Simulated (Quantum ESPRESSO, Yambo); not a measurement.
# Quasiparticle gap of BiSCl (1T monolayer (Janus)) in Yambo, part 3 of 3

How does a plane-wave GW calculation on BiSCl (1T monolayer (Janus)) run from the first input to the gap?

Quantum ESPRESSO 7.5 and Yambo 5.3.0; PBE and many-body steps on it, plane waves. Known limits of the many-body steps: not at the basis limit; no spin-orbit coupling.

So far. Step 3 (Bands along the symmetry lines): The gap is 1.818 eV, +0.010 eV from the run before at this level. Step 4 (Empty states on the mesh, 6×6×1 mesh, 134 bands): On this mesh the gap is 1.831 eV.

**6. Screening and self-energy, 6×6×1 mesh, 134 bands, screening to 108.8 eV**

G0W0 replaces the xc potential by the self-energy, built once from these orbitals. Only a window of levels is corrected, while the sums run over the empty bands that the input names.

This step: G0W0 on PBE, plane waves, norm-conserving pseudopotentials.

Input file gw1.in:

```
HF_and_locXC
gw0
dyson
ppa
em1d
rim_cut
rim_w
RandQpts= 3000000
RandGvec= 100 RL
CUTGeo= "slab z"
RandGvecW= 9 RL
EXXRLvcs= 76 Ry
VXCRLvcs= 304 Ry
Chimod= "HARTREE"
% BndsRnXp
 1 | 134 |
%
NGsBlkXp= 8 Ry
% LongDrXp
 1 | 1 | 0 |
%
% GbndRnge
 1 | 134 |
%
DysSolver= "n"
ExtendOut
PPAPntXp= 27.21138 eV
% QPkrange
 2 | 2 | 17 | 20 |
 1 | 1 | 17 | 20 |
%
```

Run with:

```sh
OMP_NUM_THREADS=1 mpirun -n 4 yambo -F gw1.in -J gw1 -C gw1 > gw1.log
```

Log:

```text
 Yambo, version 5.3.0

 [02] CORE Variables Setup
 =========================

  [... cell, symmetries and grids as in the set-up ...]

  [02.05] Energies & Occupations
  ==============================

  [X] === General ===
  [X] Electronic Temperature                        :  0.000000  0.000000 [eV K]
  [X] Bosonic    Temperature                        :  0.000000  0.000000 [eV K]
  [X] Finite Temperature mode                       : no
  [X] El. density                                   :  0.16757E+24 [cm-3]
  [X] Fermi Level                                   : -1.940938 [eV]

  [X] === Gaps and Widths ===
  [X] Conduction Band Min                           :  1.830716 [eV]
  [X] Valence Band Max                              :  0.000000 [eV]
  [X] Filled Bands                                  :  18
  [X] Empty Bands                                   :   19  134
  [X] Direct Gap                                    :  2.094106 [eV]
  [X] Direct Gap localized at k                     :  1
  [X] Indirect Gap                                  :  1.830716 [eV]
  [X] Indirect Gap between kpts                     :  2  1
  [X] Last valence band width                       :  0.666912 [eV]
  [X] 1st conduction band width                     :  2.079830 [eV]

 [03] Transferred momenta grid and indexing
 ==========================================

 IBZ Q-points                                      :   7
 BZ  Q-points                                      :   36

 K/Q-points units:
 rlu = crystal or reduced units; cc = cartesian coordinates; iku = interal k-units

 Q [1]          [rlu]:  0.000000  0.000000  0.000000
 Q [2]          [rlu]:  0.93832E-17  0.16667       0.0000
 Q [3]          [rlu]:  0.18766E-16  0.33333       0.0000
 Q [4]          [rlu]: -0.28150E-16 -0.50000       0.0000
 Q [5]          [rlu]:  0.166667  0.166667  0.000000
 Q [6]          [rlu]:  0.166667  0.333333  0.000000
 Q [7]          [rlu]:  0.333333  0.333333  0.000000

 [04] Coloumb potential Random Integration (RIM)
 ===============================================

 Performing RIM of v_slab

  [04.01] RIM initialization
  ==========================

  * Diagonal components only detected *

  8 x (sBL volume)        :  0.038021 [a.u.]
  sBZ random points       :  3000000
  Points outside the sBZ  :  24001124
  RL volume               :  0.171097 [a.u.]
  Integrated volume       :  0.171089 [a.u.]

  [04.02] RIM integrals
  =====================

  Gamma point sphere radius             :  0.036946 [a.u.]
  Points outside the sphere             :  2398760
  [Int_sBZ(q=0) 1/q^2]*(Vol_sBZ)^(-1/3) =:  7.452691
                                 should be <:  7.795600

  Summary of Coulomb integrals for non-metallic bands |Q|[au] RIM/Bare

  Q [1] 0.100000E-4 0.956013 * Q [2] 0.157347 0.981179
  Q [5] 0.272533 1.019390 * Q [3] 0.314695 1.020195
  Q [6] 0.416302 1.016515 * Q [4] 0.472042 1.014282
  Q [7] 0.545067 1.010991
  Non-periodic chartesian directions : none
  Optical renormalization            :  28.34589 [au]
  Polarizability dimension           : length

 [05] Coloumb potential CutOffslab
 =================================

 Cut directionsZ
 Slab Cutoff:Z
 Symmetry test passed : yes

 [06] Dipoles
 ============

  [06.01] Setup: observables and procedures
  =========================================

  [WARNING] [x,Vnl] slows the Dipoles computation. To neglect it rename the ns.kb_pp file

 [07] Dynamic Dielectric Matrix (PPA)
 ====================================

 [WR./gw1//ndb.pp]---------------------------------------------------------------
  Brillouin Zone Q/K grids (IBZ/BZ)                :    7   36    7   36
  RL vectors                                       :  19379 [WF]
  Coulomb cutoff potential                         : slab z
  Electronic Temperature                           :  0.000000 [K]
  Bosonic    Temperature                           :  0.000000 [K]
  PPA    diel. fun.  energies                      : Perdew, Burke & Ernzerhof(X)+Perdew, Burke & Ernzerhof(C)
  wavefunctions                                    : Perdew, Burke & Ernzerhof(X)+Perdew, Burke & Ernzerhof(C)
  Global Gauge                                     : length
  X matrix size                                    :   571
  X band range                                     :    1  134
  X e/h energy range                               : -1.000000 -1.000000 [eV]
  X Time ordering                                  : R
  X Hxc Kernel                                     : HARTREE
  X Drude frequency                                :  0.000000  0.000000
  X poles                                          :  100.0000 [o/o]
  RL vectors in the sum                            :  19379
  [r,Vnl] included                                 : yes
  Field direction                                  :  0.707107E-5  0.707107E-5   0.00000
  BZ energy Double Grid                            : no
  BZ energy DbGd points                            : 0
  BZ Q point size factor                           : -1.000000
  X Optical Averaged directions                    : none

 [08] Local Exchange-Correlation + Non-Local Fock
 ================================================

 [VXC] Plane waves :  129805
 [EXS] Plane waves :  16279

 QP @ state[ 1 ] K range:  1  2
 QP @ state[ 1 ] b range:  17  20

 [xc] Functional : Perdew, Burke & Ernzerhof(X)+Perdew, Burke & Ernzerhof(C)
 [xc] LIBXC used to calculate xc functional
  PP Number of Atomic Species                      :  3
  NLCC RL compoments                               :  129805
  PP Number of Atomic Species                      :  3
  NLCC RL compoments                               :  129805

 [xc] E_xc :  -22.12456 [Ha]
      E_xc :  -44.24912 [Ry]

  Local XC kind (lXC) : Perdew, Burke & Ernzerhof(X)+Perdew, Burke & Ernzerhof(C)
  Non-Local XC kind (nlXC) : Hartree-Fock

  Corrections @ K [1] :  [eV]
 <17|nlXC|17> = -15.93216  0.43341E-17 <17|lXC|17> = -13.13947  0.000000
 <18|nlXC|18> = -14.83269  0.11342E-16 <18|lXC|18> = -12.36506  0.000000
 <19|nlXC|19> = -7.470548  0.39644E-18 <19|lXC|19> = -10.91569  0.000000
 <20|nlXC|20> = -8.387569  0.60082E-17 <20|lXC|20> = -12.23710  0.75527E-15

  Corrections @ K [2] :  [eV]
 <17|nlXC|17> = -16.41266  0.88511E-18 <17|lXC|17> = -13.34681  0.000000
 <18|nlXC|18> = -15.57205 -0.19686E-16 <18|lXC|18> = -13.21554 -0.37763E-15
 <19|nlXC|19> = -7.840013 -0.10578E-17 <19|lXC|19> = -11.43676 -0.75527E-15
 <20|nlXC|20> = -8.111754  0.54525E-19 <20|lXC|20> = -11.91445  0.23602E-16

 [09] Dyson equation: Newton solver
 ==================================

  [09.01] RIM-W interpolation
  ===========================

  [WARNING] RIM-W works only for 2D semiconductors with slab cutoff
  Found compatible q grid: 2D
  q_min[ 1 ]:  0.16667      0.29923E-11   0.0000     [rlu]
   0.166667  0.083333  0.000000 [iku]
  q_min[ 2 ]:  0.93832E-17  0.16667       0.0000     [rlu]
   0.93832E-17  0.16667       0.0000     [iku]
  G-vectors :   9
  G-vectors loaded:   61
  Number of interpolated frequencies:  2

  Evaluating coefficients q = 0
  Evaluating coefficients q = 0

  [09.02] RIM-W integrals
  =======================

  8 x (sBL volume)        :  0.038021 [a.u.]
  sBZ random points       :  3000000
  Points outside the sBZ  :  24001124
  RL volume               :  0.171097 [a.u.]
  Integrated volume       :  0.171089 [a.u.]

  [09.03] RIM integrals
  =====================

  Comparison between head Wc = W - v averages: < Wc > [au] RIM-W/RIM

   < -Wc [Q = 1] > 0.251757E-1 0.228828E-4 * < -Wc [Q = 2] > 0.004944 0.004789
   < -Wc [Q = 3] > 0.968433E-3 0.952397E-3 * < -Wc [Q = 4] > 0.335968E-3 0.332856E-3
   < -Wc [Q = 5] > 0.001393 0.001365 * < -Wc [Q = 6] > 0.467957E-3 0.462801E-3
   < -Wc [Q = 7] > 0.222415E-3 0.220553E-3

  Comparison between head Wc = W - v averages: < Wc > [au] RIM-W/RIM

   < -Wc [G = 1,G`=0] > 0.251757E-1 0.228828E-4 * < -Wc [G = 2,G`=0] >-0.001564 0.000000
   < -Wc [G = 3,G`=0] >-0.001564 0.000000 * < -Wc [G = 4,G`=0] > 0.228891E-5  0.00000
   < -Wc [G = 5,G`=0] > 0.225757E-5  0.00000 * < -Wc [G = 6,G`=0] > 0.109010E-3  0.00000
   < -Wc [G = 7,G`=0] > 0.109047E-3  0.00000 * < -Wc [G = 8,G`=0] >-0.183478E-4  0.00000
   < -Wc [G = 9,G`=0] >-0.183499E-4  0.00000

 [10] G0W0 (W PPA)
 =================

 [  GW  ] Bands range     :    1  134
 [GW/PPA] G damping       :  0.100000 [eV]

 QP @ state[ 1 ] K range:  1  2
 QP @ state[ 1 ] b range:  17  20

  Sc/G bands                                       :    1  134
  Sc/G damping                                     :  0.100000 ev
  Sc bands terminator                              : no
  Sx RL components                                 :  16279

  QP @ state[ 1 ] K range                          :  1  2
  QP @ state[ 1 ] b range                          :  17  20
  GF energies kind                                 : Perdew, Burke & Ernzerhof(X)+Perdew, Burke & Ernzerhof(C)
  GF WF`s kind                                     : Perdew, Burke & Ernzerhof(X)+Perdew, Burke & Ernzerhof(C)
  Xs energies kind                                 : Perdew, Burke & Ernzerhof(X)+Perdew, Burke & Ernzerhof(C)
  Xs WF`s kind                                     : Perdew, Burke & Ernzerhof(X)+Perdew, Burke & Ernzerhof(C)

 [14] Game Over & Game summary
```

Numbers from this step:

```
G0W0 gap on the points computed              : 3.224 eV
starting gap on the mesh                     : 1.831 eV
k of the valence top                         : 0, 0.1667, 0
k of the conduction bottom                   : 0, 0, 0
least direct G0W0 gap on the computed points : 3.546 eV
Z at the valence top                         : 0.7626
Z at the conduction bottom                   : 0.7990
```

The gap on the mesh goes from 1.83 eV to 3.22 eV, a correction of +1.39 eV. The start differs from the 1.81 eV found before because the two sample other k points.

Limits: finite bands, cutoff and mesh; no spin-orbit coupling. v1 is the top filled band, c1 the lowest empty one. Levels before and after the correction, in eV, zero at the valence-band top of each column:

|  | conduction bottom | valence top |
| --- | --- | --- |
| Kohn-Sham | 1.83 | 0.00 |
| G0W0 | 3.22 | 0.00 |

|  | level | energy (eV) |
| --- | --- | --- |
| Kohn-Sham | Γ v2 | -0.899 |
| Kohn-Sham | Γ v1 | -0.263 |
| Kohn-Sham | Γ c1 | 1.831 |
| Kohn-Sham | Γ c2 | 3.332 |
| Kohn-Sham | (0 0.167 0) v2 | -0.990 |
| Kohn-Sham | (0 0.167 0) v1 | 0.000 |
| Kohn-Sham | (0 0.167 0) c1 | 2.506 |
| Kohn-Sham | (0 0.167 0) c2 | 3.429 |
| G0W0 | Γ v2 | -0.939 |
| G0W0 | Γ v1 | -0.322 |
| G0W0 | Γ c1 | 3.224 |
| G0W0 | Γ c2 | 4.960 |
| G0W0 | (0 0.167 0) v2 | -1.078 |
| G0W0 | (0 0.167 0) v1 | 0.000 |
| G0W0 | (0 0.167 0) c1 | 3.981 |
| G0W0 | (0 0.167 0) c2 | 4.999 |

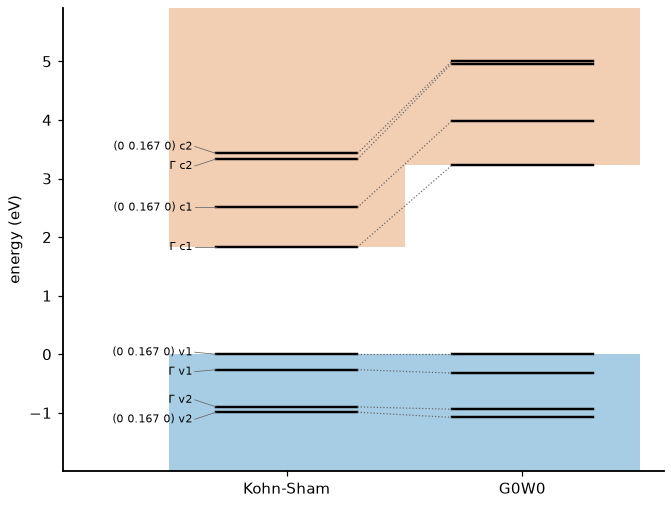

Levels before and after the correction. Shaded: valence and conduction bands.

**7. Where the time went**

Times are wall times on the hardware named with each run, good to a factor of about two.

| step | time | memory (GiB) |
| --- | --- | --- |
| ground state | 19 s | 0.71 |
| bands along the symmetry lines | 11 s | 0.54 |
| empty states on the mesh | 30 s | 1.1 |

**8. What came out**

| Item | Value |
| --- | --- |
| PBE gap | 1.81 eV, indirect |
| G0W0 gap on the mesh | 3.22 eV |
| G0W0 gap over the zone (rigid shift) | 3.20 eV |
| GW settings | 6×6×1 mesh, 134 bands, screening to 108.8 eV, Godby-Needs plasmon pole |
| known limits | not at the basis limit; no spin-orbit coupling |

What this shows: G0W0 moves the gap on the mesh from 1.83 eV to 3.22 eV (+1.39 eV), with Z of 0.76 and 0.80 at the edges. The mesh misses the band edges by 0.02 eV in all; a rigid shift gives 3.20 eV for the zone. Only 2 of the mesh's irreducible points were corrected, so a valley elsewhere could overtake. The dearest step here is «screening and self-energy». Bands and cutoff are finite, so the gap is not at the basis limit. The miss can reach some tenths of an eV and take either sign; the mesh is an error of its own. In the G0W0 run levels were corrected at 2 k points alone, so a gap called «on the mesh» is the least over those, and an edge elsewhere would be missed. Where an edge is built on 6p states of lead, bismuth or thallium, scalar-relativistic gaps usually stand too wide, by a few tenths to over one eV. The many-body steps are scalar-relativistic: spin-orbit coupling is not in them.

[Paths, hosts, dates, memory and timing lines, banners, echoed tables and standing remarks are left out of the program output.]

[Logs are printed without paths, hosts, clocks, repeated set-up lines and the standing remarks that a program may print on its own settings, such as how far it seeks lower states.]

[Runs of the session that timed out or met a known fault of the program may be left out.]

[Hosts, paths, dates, database ids (printed as entryN), source tags and the programs' standing remarks are cut or masked in the printed files.]
